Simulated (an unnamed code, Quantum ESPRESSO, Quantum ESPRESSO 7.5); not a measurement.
**Work function of Pt(100), 5 layers, one monolayer of P on bridge sites**

Aim: the work function of each face of Pt(100), 5 layers, one monolayer of P on bridge sites, and how it moves with functional, pseudopotentials and boundary condition.

Main program and level: Quantum ESPRESSO 7.5; plane-wave DFT, PBE, GBRV ultrasoft pseudopotentials (geometry and cross-check by the unnamed code with PAW datasets; geometry under PBE).

## 1. Set-up

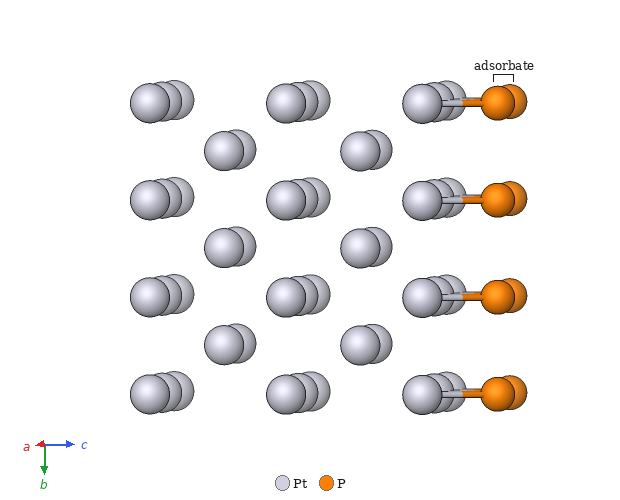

The cell as given, from the side, with the c axis across the page (platinum light grey, phosphorus orange). 2×3×1 cells are drawn. Some periodic images of atoms are drawn too.

The cell holds 6 atoms: 5 Pt and 1 P. Cell: a = 2.772 Å, b = 2.772 Å, c = 26.840 Å, α = 90.0°, β = 90.0°, γ = 90.0°. It derives from Pt. Vacuum lies along c.

Structure file:

```cif
data_structure
_symmetry_space_group_name_H-M 'P 1'
_symmetry_Int_Tables_number 1
_cell_length_a 2.7719
_cell_length_b 2.7719
_cell_length_c 26.8400
_cell_angle_alpha 90.000
_cell_angle_beta 90.000
_cell_angle_gamma 90.000
_cell_volume 206.22
loop_
_atom_site_label
_atom_site_type_symbol
_atom_site_fract_x
_atom_site_fract_y
_atom_site_fract_z
_atom_site_occupancy
Pt1 Pt 0.00000 0.00000 0.30924 1
Pt2 Pt 0.50000 0.50000 0.38227 1
Pt3 Pt 0.00000 0.00000 0.45529 1
Pt4 Pt 0.50000 0.50000 0.52832 1
Pt5 Pt 0.00000 0.00000 0.60134 1
P6 P 0.50000 0.00000 0.67571 1
```

## 2. Relaxation with the unnamed code

The geometry comes first, from a plane-wave PAW code, so that the later runs on this slab share one structure.

The input, input.yaml:

```yaml
crystal:
  lattice:
    - [2.7718585823, 0.0, 0.0]
    - [0.0, 2.7718585823, 0.0]
    - [0.0, 0.0, 26.84]
  atoms:
    - { symbol: Pt, position: [0.0, 0.0, 0.3092399404] }
    - { symbol: Pt, position: [0.5, 0.5, 0.3822652757] }
    - { symbol: Pt, position: [0.0, 0.0, 0.455290611] }
    - { symbol: Pt, position: [0.5, 0.5, 0.5283159463] }
    - { symbol: Pt, position: [0.0, 0.0, 0.6013412817] }
    - { symbol: P, position: [0.5, 0.0, 0.6757086826] }
kpoints:
  mp_grid: { grid: [10, 10, 1] }
hamiltonian:
  xc: pbe
scf:
  occupations: { method: fermi_dirac, width: 0.1 }
  convergence: { dr2_threshold: 1.0e-08 }
efield:
  axis: 3
  dipole_correction: true
  ramp_position: 0.97
  ramp_width: 0.04
relax:
  f_tol: 0.01
  constraints: [{ sites: [0, 1, 2] }]
output:
  write_potential: true
  write_density: true
  volumetric_format: npy
```

Command:

```sh
dft run input.yaml --threads 4 --pin off --max-ram 8192MiB --backend cpu --events-out ev --progress --plain --runs-dir out
```

Numbers of over 12 decimals in the logs are rounded to 6 here.

Output:

```text
Engine: dft, aarch64-unknown-linux-gnu
Pseudopotentials: kind: paw
Pseudopotential: Pt, paw, valence charge 18, recommended cutoff 420 eV (normal), Pt.paw
Pseudopotential: P, paw, valence charge 5, recommended cutoff 420 eV (normal), P.paw
Functional definition: PBE
  parameter kappa = 0.804
  parameter beta = 0.066725
  exchange = pbe_x(kappa = kappa, mu = beta*pi^2/3)
  correlation = pbe_c(beta = beta)
Crystal: 6 atoms, lattice volume = 206.217 Å³
Basis set: ecut = 420 eV, 4101 PW (Γ), exchange–correlation on 40×40×360 points (8 copies of the dense FFT grid, shifted against one another)
Bands: 57, of which v1, the nominal top of the filled ones, is band 48 counted from 1 (47 counted from 0)
Symmetry: 4 space group operations
Space group: Pmm2 (ITA 25), of the structure as read, at distance tolerance 5.9e-5 Å
k-points: 36 of 100
Non-local potential: Pt, projectors of the file, l = 0: 3, l = 1: 2, l = 2: 2, l = 3: 1
Non-local potential: P, projectors of the file, l = 0: 2, l = 1: 2, l = 2: 2
PAW form: soft (Blöchl's): semilocal exchange-correlation on the pseudo side does not see the compensation charge
PAW one-centre angular grid: Pt, 590 points (default); XC on 64 Gauss nodes
PAW one-centre angular grid: P, 110 points (default); XC on 64 Gauss nodes
Initial density: superposition of atomic densities (neutral atoms: chi_scale 0, normalization atom), corrected by the library's trained network
Initial wavefunctions: pseudopotential atomic-orbital guess
Functional: x = pbe(κ = 0.804, μ = 0.219515), c = pbe(β = 0.066725)
SCF iter   1: F=—  HF=-63369.883400 eV  |F-HF|=—  |Δ(HF+E_count)|=         —  Δρ=1.15e-2  dr2=3.44e0  ethr=1.77e-3  p=0.016 e·Å  D=1.38e-2 V/Å  ΔV_dip=-0.37 eV  dr2_dipole=4.71e-1  V_vac-E_F(+/−)=4.70/5.07 eV  ⟨swp⟩=8.9  Hψ=9327  notcnv=0  defer=19
efield: sawtooth ramp at fractional position 0.9700 (set: `efield.ramp_position`, or a place that a band, a saddle search or an elastic batch's reference lends), width 0.0400; the density the first Hamiltonian is built on has a dipole p = 0.016 e·Å; the dipole correction subtracts the counter field D = 1.38e-2 V/Å, which shifts the + side's vacuum level by -0.37 eV against the − side's; the planar-averaged density in the ramp window peaks in size at 1.3e-5 e/Å³
preconditioner: auto → LDOS  [metal: Δε(μ)=0.002 eV  Ē_g=7.219 eV  σ=0.100 eV  W_gap=0.00  n_scr=48 (ndim 8)  ℏωp=19.2 eV  f_vac=0.513  D(μ)=8.41/eV (n_scr^D=74)  β→1.0]
SCF iter   2: F=—  HF=-63369.828761 eV  |F-HF|=—  |Δ(HF+E_count)|=   5.46e-2  Δρ=4.84e-3  dr2=1.15e-1  ethr=1.77e-3  p=0.035 e·Å  D=3.08e-2 V/Å  ΔV_dip=-0.83 eV  dr2_dipole=4.59e-5  V_vac-E_F(+/−)=4.94/5.77 eV  ⟨swp⟩=2.1  Hψ=2469  notcnv=0  defer=35
SCF iter   3: F=—  HF=-63369.826869 eV  |F-HF|=—  |Δ(HF+E_count)|=   1.89e-3  Δρ=2.37e-3  dr2=6.92e-2  ethr=1.21e-4  p=0.028 e·Å  D=2.49e-2 V/Å  ΔV_dip=-0.67 eV  dr2_dipole=2.27e-3  V_vac-E_F(+/−)=4.84/5.51 eV  ⟨swp⟩=2.3  Hψ=3240  notcnv=0  defer=46
SCF iter   4: F=—  HF=-63369.820381 eV  |F-HF|=—  |Δ(HF+E_count)|=   6.49e-3  Δρ=8.39e-4  dr2=4.81e-3  ethr=7.29e-5  p=0.033 e·Å  D=2.89e-2 V/Å  ΔV_dip=-0.78 eV  dr2_dipole=2.27e-4  V_vac-E_F(+/−)=4.89/5.67 eV  ⟨swp⟩=2.0  Hψ=2981  notcnv=0  defer=46
SCF iter   5: F=—  HF=-63369.820162 eV  |F-HF|=—  |Δ(HF+E_count)|=   2.19e-4  Δρ=3.58e-4  dr2=1.14e-3  ethr=5.06e-6  p=0.032 e·Å  D=2.84e-2 V/Å  ΔV_dip=-0.76 eV  dr2_dipole=6.00e-5  V_vac-E_F(+/−)=4.89/5.65 eV  ⟨swp⟩=2.0  Hψ=3004  notcnv=0  defer=46
SCF iter   6: F=—  HF=-63369.820130 eV  |F-HF|=—  |Δ(HF+E_count)|=   3.18e-5  Δρ=1.53e-4  dr2=1.48e-4  ethr=1.20e-6  p=0.032 e·Å  D=2.84e-2 V/Å  ΔV_dip=-0.76 eV  dr2_dipole=2.23e-6  V_vac-E_F(+/−)=4.89/5.65 eV  ⟨swp⟩=1.5  Hψ=2207  notcnv=0  defer=46
SCF iter   7: F=—  HF=-63369.820133 eV  |F-HF|=—  |Δ(HF+E_count)|=   3.14e-6  Δρ=7.05e-5  dr2=2.75e-5  ethr=1.56e-7  p=0.032 e·Å  D=2.84e-2 V/Å  ΔV_dip=-0.76 eV  dr2_dipole=4.21e-7  V_vac-E_F(+/−)=4.89/5.65 eV  ⟨swp⟩=2.0  Hψ=2550  notcnv=0  defer=46
SCF iter   8: F=—  HF=-63369.820121 eV  |F-HF|=—  |Δ(HF+E_count)|=   1.22e-5  Δρ=2.92e-5  dr2=4.47e-6  ethr=2.89e-8  p=0.032 e·Å  D=2.84e-2 V/Å  ΔV_dip=-0.76 eV  dr2_dipole=1.15e-7  V_vac-E_F(+/−)=4.89/5.65 eV  ⟨swp⟩=2.2  Hψ=2696  notcnv=0  defer=46
SCF iter   9: F=—  HF=-63369.819882 eV  |F-HF|=—  |Δ(HF+E_count)|=   2.39e-4  Δρ=1.20e-5  dr2=9.23e-7  ethr=4.71e-9  p=0.032 e·Å  D=2.84e-2 V/Å  ΔV_dip=-0.76 eV  dr2_dipole=2.96e-9  V_vac-E_F(+/−)=4.89/5.65 eV  ⟨swp⟩=2.1  Hψ=2864  notcnv=0  defer=39
SCF iter  10: F=—  HF=-63369.819882 eV  |F-HF|=—  |Δ(HF+E_count)|=   3.69e-7  Δρ=7.07e-6  dr2=2.70e-7  ethr=9.71e-10  p=0.032 e·Å  D=2.84e-2 V/Å  ΔV_dip=-0.76 eV  dr2_dipole=7.19e-10  V_vac-E_F(+/−)=4.89/5.65 eV  ⟨swp⟩=2.0  Hψ=2973  notcnv=0  defer=39
SCF iter  11: F=—  HF=-63369.819882 eV  |F-HF|=—  |Δ(HF+E_count)|=   3.55e-8  Δρ=3.14e-6  dr2=6.46e-8  ethr=2.84e-10  p=0.032 e·Å  D=2.84e-2 V/Å  ΔV_dip=-0.76 eV  dr2_dipole=5.11e-9  V_vac-E_F(+/−)=4.89/5.65 eV  ⟨swp⟩=2.3  Hψ=3222  notcnv=0  defer=39
SCF iter  12: F=-63369.819882 eV  HF=-63369.819882 eV  |F-HF|=2.73e-8  |Δ(HF+E_count)|=   2.19e-8  Δρ=1.18e-6  dr2=7.40e-9  ethr=1.05e-11  p=0.032 e·Å  D=2.84e-2 V/Å  ΔV_dip=-0.76 eV  dr2_dipole=4.47e-10  V_vac-E_F(+/−)=4.89/5.65 eV  ⟨swp⟩=8.3  Hψ=14932  notcnv=0
SCF 1 converged in 12 iterations: F = -63369.819882 eV  dr2 = 7.40e-9
  greatest PAW one-centre occupation: 1.000 electrons in one spin orbital (limit 2), on the Pt atom at site 4 (counted from 0), in its partial waves of l = 0
relax step   1: F+E_penalty+E_count = -63369.81988229 eV  Δ(F+E_penalty+E_count) = +0.000e0 eV  max|allowed force component| = 1.819e0 eV/Å  Δτ_max = 0.0000 Å  (12 SCF iters, accepted)
Initial density: handed on by an earlier stage of this run
Initial wavefunctions: those handed on with the density
iter 1 solved again at ethr=1.91e-4 eV; its pass at ethr=3.10e-3 eV (dr2=1.82e-1 eV) is discarded
SCF iter   1: F=—  HF=-63369.977910 eV  |F-HF|=—  |Δ(HF+E_count)|=         —  Δρ=1.18e-2  dr2=1.57e-1  ethr=1.91e-4  p=0.032 e·Å  D=2.84e-2 V/Å  ΔV_dip=-0.76 eV  dr2_dipole=3.21e-8  V_vac-E_F(+/−)=4.89/5.65 eV  ⟨swp⟩=1.6  Hψ=8475  notcnv=0  defer=31
[...]
SCF iter   7: F=—  HF=-63369.968179 eV  |F-HF|=—  |Δ(HF+E_count)|=   2.50e-4  Δρ=1.26e-5  dr2=7.44e-7  ethr=3.08e-9  p=0.030 e·Å  D=2.62e-2 V/Å  ΔV_dip=-0.70 eV  dr2_dipole=3.55e-10  V_vac-E_F(+/−)=4.94/5.64 eV  ⟨swp⟩=2.1  Hψ=3150  notcnv=0  defer=49
SCF iter   8: F=—  HF=-63369.968180 eV  |F-HF|=—  |Δ(HF+E_count)|=   1.66e-7  Δρ=5.10e-6  dr2=1.60e-7  ethr=7.84e-10  p=0.030 e·Å  D=2.62e-2 V/Å  ΔV_dip=-0.70 eV  dr2_dipole=1.98e-9  V_vac-E_F(+/−)=4.94/5.64 eV  ⟨swp⟩=2.2  Hψ=2915  notcnv=0  defer=49
SCF iter   9: F=—  HF=-63369.968180 eV  |F-HF|=—  |Δ(HF+E_count)|=   2.84e-8  Δρ=1.94e-6  dr2=1.85e-8  ethr=1.68e-10  p=0.030 e·Å  D=2.62e-2 V/Å  ΔV_dip=-0.70 eV  dr2_dipole=2.72e-9  V_vac-E_F(+/−)=4.94/5.64 eV  ⟨swp⟩=2.0  Hψ=2931  notcnv=0  defer=49
SCF iter  10: F=-63369.968180 eV  HF=-63369.968180 eV  |F-HF|=1.06e-9  |Δ(HF+E_count)|=   9.44e-9  Δρ=8.22e-7  dr2=3.48e-9  ethr=1.05e-11  p=0.030 e·Å  D=2.62e-2 V/Å  ΔV_dip=-0.70 eV  dr2_dipole=1.53e-10  V_vac-E_F(+/−)=4.94/5.64 eV  ⟨swp⟩=9.9  Hψ=14410  notcnv=0
SCF 3 converged in 10 iterations: F = -63369.968180 eV  dr2 = 3.48e-9
relax step   3: F+E_penalty+E_count = -63369.96817957 eV  Δ(F+E_penalty+E_count) = -1.282e-2 eV  max|allowed force component| = 2.339e-1 eV/Å  Δτ_max = 0.0422 Å  (10 SCF iters, accepted)
[...]
relax step   4: F+E_penalty+E_count = -63369.97046104 eV  Δ(F+E_penalty+E_count) = -2.281e-3 eV  max|allowed force component| = 3.406e-2 eV/Å  Δτ_max = 0.0488 Å  (9 SCF iters, accepted)
SCF iter   1: F=—  HF=-63369.971300 eV  |F-HF|=—  |Δ(HF+E_count)|=         —  Δρ=1.05e-3  dr2=1.21e-3  ethr=1.19e-5  p=0.031 e·Å  D=2.68e-2 V/Å  ΔV_dip=-0.72 eV  dr2_dipole=4.15e-5  V_vac-E_F(+/−)=4.92/5.64 eV  ⟨swp⟩=2.9  Hψ=4601  notcnv=0  defer=48
efield: sawtooth ramp at fractional position 0.9700 (set: `efield.ramp_position`, or a place that a band, a saddle search or an elastic batch's reference lends), width 0.0400; the density the first Hamiltonian is built on has a dipole p = 0.031 e·Å; the dipole correction subtracts the counter field D = 2.68e-2 V/Å, which shifts the + side's vacuum level by -0.72 eV against the − side's; the planar-averaged density in the ramp window peaks in size at 2.3e-6 e/Å³
preconditioner: auto → LDOS  [metal: Δε(μ)=0.007 eV  Ē_g=7.274 eV  σ=0.100 eV  W_gap=0.02  n_scr=48 (ndim 8)  ℏωp=19.2 eV  f_vac=0.508  D(μ)=8.22/eV (n_scr^D=74)  β→1.0]
SCF iter   2: F=—  HF=-63369.971161 eV  |F-HF|=—  |Δ(HF+E_count)|=   1.39e-4  Δρ=2.67e-4  dr2=2.99e-4  ethr=1.28e-6  p=0.031 e·Å  D=2.68e-2 V/Å  ΔV_dip=-0.72 eV  dr2_dipole=2.48e-7  V_vac-E_F(+/−)=4.93/5.64 eV  ⟨swp⟩=2.3  Hψ=3983  notcnv=0  defer=48
SCF iter   3: F=—  HF=-63369.971117 eV  |F-HF|=—  |Δ(HF+E_count)|=   4.45e-5  Δρ=1.34e-4  dr2=9.89e-5  ethr=3.15e-7  p=0.030 e·Å  D=2.68e-2 V/Å  ΔV_dip=-0.72 eV  dr2_dipole=6.67e-7  V_vac-E_F(+/−)=4.93/5.64 eV  ⟨swp⟩=2.8  Hψ=3714  notcnv=0  defer=48
SCF iter   4: F=—  HF=-63369.971108 eV  |F-HF|=—  |Δ(HF+E_count)|=   9.08e-6  Δρ=3.78e-5  dr2=6.50e-6  ethr=1.04e-7  p=0.031 e·Å  D=2.68e-2 V/Å  ΔV_dip=-0.72 eV  dr2_dipole=2.14e-7  V_vac-E_F(+/−)=4.92/5.64 eV  ⟨swp⟩=2.3  Hψ=3016  notcnv=0  defer=48
SCF iter   5: F=—  HF=-63369.970862 eV  |F-HF|=—  |Δ(HF+E_count)|=   2.45e-4  Δρ=1.16e-5  dr2=1.03e-6  ethr=6.84e-9  p=0.030 e·Å  D=2.67e-2 V/Å  ΔV_dip=-0.72 eV  dr2_dipole=4.08e-8  V_vac-E_F(+/−)=4.93/5.64 eV  ⟨swp⟩=2.0  Hψ=3453  notcnv=0  defer=48
SCF iter   6: F=—  HF=-63369.970863 eV  |F-HF|=—  |Δ(HF+E_count)|=   3.43e-7  Δρ=4.85e-6  dr2=1.44e-7  ethr=1.08e-9  p=0.030 e·Å  D=2.67e-2 V/Å  ΔV_dip=-0.72 eV  dr2_dipole=1.10e-9  V_vac-E_F(+/−)=4.93/5.64 eV  ⟨swp⟩=2.0  Hψ=2977  notcnv=0  defer=48
SCF iter   7: F=—  HF=-63369.970863 eV  |F-HF|=—  |Δ(HF+E_count)|=   8.46e-8  Δρ=2.11e-6  dr2=3.24e-8  ethr=1.52e-10  p=0.030 e·Å  D=2.67e-2 V/Å  ΔV_dip=-0.72 eV  dr2_dipole=1.15e-10  V_vac-E_F(+/−)=4.93/5.64 eV  ⟨swp⟩=2.0  Hψ=2952  notcnv=0  defer=48
SCF iter   8: F=-63369.970863 eV  HF=-63369.970863 eV  |F-HF|=1.06e-9  |Δ(HF+E_count)|=   1.59e-8  Δρ=9.49e-7  dr2=9.32e-9  ethr=1.05e-11  p=0.030 e·Å  D=2.67e-2 V/Å  ΔV_dip=-0.72 eV  dr2_dipole=4.27e-11  V_vac-E_F(+/−)=4.93/5.64 eV  ⟨swp⟩=9.5  Hψ=13852  notcnv=0
SCF 5 converged in 8 iterations: F = -63369.970863 eV  dr2 = 9.32e-9
relax step   5: F+E_penalty+E_count = -63369.97086293 eV  Δ(F+E_penalty+E_count) = -4.019e-4 eV  max|allowed force component| = 6.488e-3 eV/Å  Δτ_max = 0.0167 Å  (8 SCF iters, accepted)
NSCF: frozen V_eff on 36 k-points
the band table was solved once a step of the walk had ended and its energy, with any forces and stress, was formed, with the checks that follow a solve (10418 applications of the Hamiltonian). They found nothing against the state; the energy, forces and stress were not computed again (output.eigenvalues in the input reference)
WARN: The output density's exchange-correlation potential varies sharply where the density is thin. Do not read a vacuum level from v_tot or v_xc, or from such a field of the output density. On a cell that repeats whose density bears no net charge and no dipole along the vacuum's axis use v_es (v_loc + v_h of the components); under efield.dipole_correction with no amplitude use v_es + v_field, which holds any externa [...]
SCF converged after 8 iterations
Free energy (F): -63369.970863 eV
Harris-Foulkes:  -63369.970863 eV  (|F-HF|=1.06e-9)
Internal energy: -63369.710193 eV  (E = F + TS)
E sigma→0 (E₀):  -63369.840528 eV
Entropy (-TS):   -0.260670 eV (-43.445 meV/atom)
Fermi energy:    6.322220 eV
Dipole field:    D = 0.026727 V/Å  (p = 0.030459 e·Å, saw-weighted, corrected)
Work function:   Φ+ = 4.9257 eV   Φ− = 5.6431 eV
Levels:          The Fermi level and band energies are counted from a zero that moves with the ramp; work functions are not
--- Per-component energies (eV) ---
  E_band       = -2161.747010
  E_kinetic    = 3256.002052
  E_local      = -179419.226522  (includes V_loc(G=0)·N_el)
  E_nonlocal   = 1033.173099
  E_hartree    = 87994.829702
  E_xc         = -1368.400294
  E_vxc        = -1572.238472  (∫ρ·V_xc dr)
  E_paw        = -47839.546978  (= ΣΔE_a)
  E_vpaw       = -1450.512000  (= ΣTr[D̂ρ^β])
  E_aug_tail   = 0.001009  (compensation charges beyond the density's cutoff)
  E_efield     = 0.000407  (sawtooth field / dipole correction)
  E_vefield    = 1.415086  (∫n·V_field dr)
  E_ewald      = 72973.457332
  E_smearing   = -0.260670  (= −TS)
  E_closure    = 0.000000  (closes the sum)
  Σ components = -63369.970863   (vs F -63369.970863, Δ=0.00e0)
--- Forces (eV/Å), atoms counted from 1 ---
  atom   1  Pt    -0.00000000     0.00000000    -0.11433765
  atom   2  Pt    -0.00000000     0.00000000    -0.31391162
  atom   3  Pt     0.00000000     0.00000000     0.42788540
  atom   4  Pt    -0.00000000     0.00000000    -0.00355702
  atom   5  Pt     0.00000000     0.00000000     0.00648764
  atom   6  P     -0.00000000     0.00000000    -0.00256680
  max |Σ_I F_I| component: 5.88e-8 eV/Å
--- Band table (eV; the first three rows and the last of 36) ---
  k-point 0: bands = [... 44 lower, 5.4531, 5.5295, 5.6104, 6.0845, 6.3969, 6.4846, 6.5005, 7.6793, ... 5 higher]
  k-point 1: bands = [... 44 lower, 5.1824, 5.6253, 5.8002, 5.8635, 6.2487, 6.5696, 6.7335, 8.7254, ... 5 higher]
  k-point 2: bands = [... 44 lower, 4.9057, 5.4907, 5.6981, 5.8218, 6.2355, 6.5327, 7.0136, 7.9803, ... 5 higher]
  k-point 35: bands = [... 44 lower, 6.8237, 6.8673, 7.0752, 7.3838, 7.8234, 8.7069, 10.0953, 10.3765, ... 5 higher]
--- Relaxed structure (5 steps of the walk, 5 accepted, 0 SCFs on fresh bases) ---
  F+E_penalty+E_count = -63369.97086293 eV   max|allowed force component| = 6.488e-3 eV/Å
  atoms:
    - { symbol: Pt, position: [0.0, 0.0, 0.309240] }
    - { symbol: Pt, position: [0.5, 0.5, 0.382265] }
    - { symbol: Pt, position: [0.0, 0.0, 0.455291] }
    - { symbol: Pt, position: [0.5, 0.5, 0.530885] }
    - { symbol: Pt, position: [1.403741136016336e-17, 0.0, 0.610046] }
    - { symbol: P, position: [0.5, 0.0, 0.679876] }
```

It took 47 s on 4 threads of Arm Neoverse V2, shared host; peak memory 0.67 GiB.

Step by step:

| step | energy less that of the first step (eV) | largest force component (eV/Å) |
| --- | --- | --- |
| 1 | 0.0000 | 1.8194 |
| 2 | -0.1355 | 0.3903 |
| 3 | -0.1483 | 0.2339 |
| 4 | -0.1506 | 0.0341 |
| 5 | -0.1510 | 0.0065 |

Forces are held to the 4 operations that the run works with; a distortion that breaks them can't arise in this run.

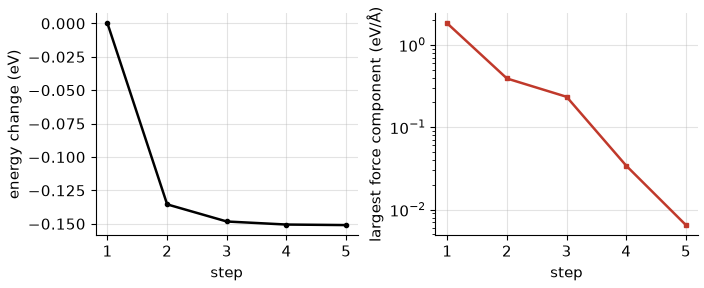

Energy and largest force along the relaxation.

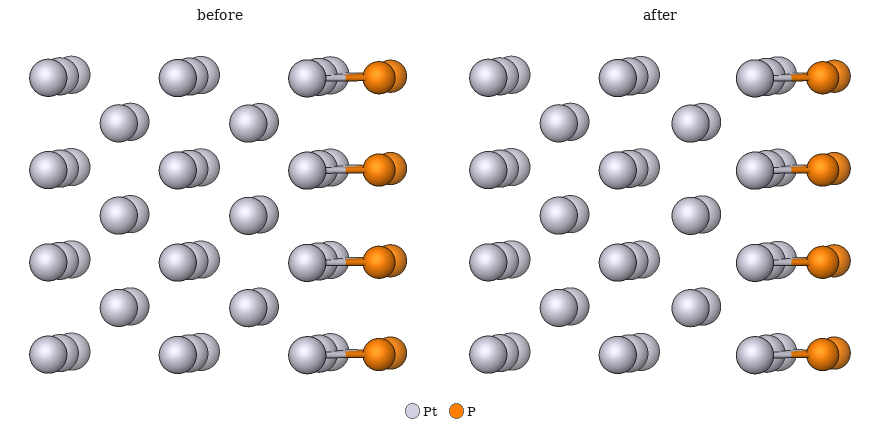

Before and after, at one scale.

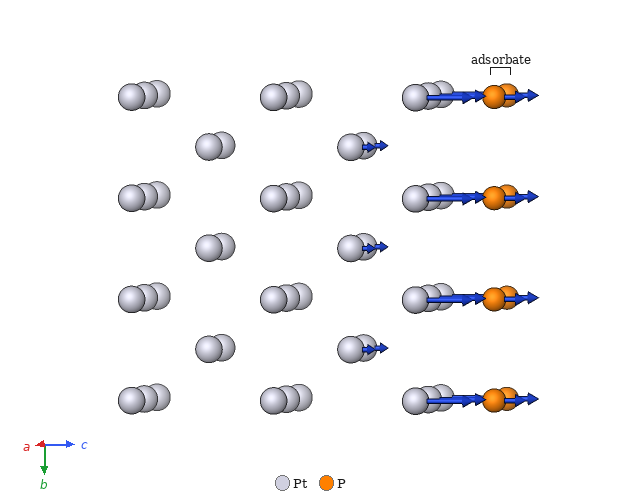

Displacements in the relaxation, exaggerated; the longest in the cell stands for 0.23 Å. 2×3×1 cells are drawn. Some periodic images of atoms are drawn too.

The atoms that moved most (Å):

```csv
atom,dx,dy,dz,length
Pt5,0.000,0.000,0.234,0.234
P6,0.000,0.000,0.112,0.112
Pt4,0.000,0.000,0.069,0.069
```

Final coordinates:

```xyz
6
Lattice="2.7719 0.0000 0.0000 0.0000 2.7719 0.0000 0.0000 0.0000 26.8400" Properties=species:S:1:pos:R:3
Pt    0.0000    0.0000    8.3000
Pt    1.3859    1.3859   10.2600
Pt    0.0000    0.0000   12.2200
Pt    1.3859    1.3859   14.2490
Pt    0.0000    0.0000   16.3736
P     1.3859    0.0000   18.2479
```

The relaxation lowers the energy by 25 meV an atom. Held were the atoms numbered 1, 2 and 3; the forces quoted are those on the free ones.

Read from the output:

| Property | Result |
| --- | --- |
| free energy | -63369.9709 eV |
| energy at zero smearing | -63369.8405 eV |
| smearing term TS | 0.2607 eV |
| Fermi energy | 6.322 eV |
| symmetry operations | 4 |
| work function of the upper face | 4.926 eV |
| work function of the lower face | 5.643 eV |
| dipole along the normal | 0.03046 e·Å |

(Continued in part 2 of 6.)

[Logs are printed without paths, hosts, clocks, repeated set-up lines and the standing remarks that a program may print on its own settings, such as how far it seeks lower states.]

[Hosts, paths, dates, database ids (printed as entryN), source tags and the programs' standing remarks are cut or masked in the printed files.]

[Maps of the electrostatic potential energy from the unnamed code leave out the sawtooth potential of an applied field or a dipole correction, so their vacuum need not be flat; planar profiles and work functions include it.]
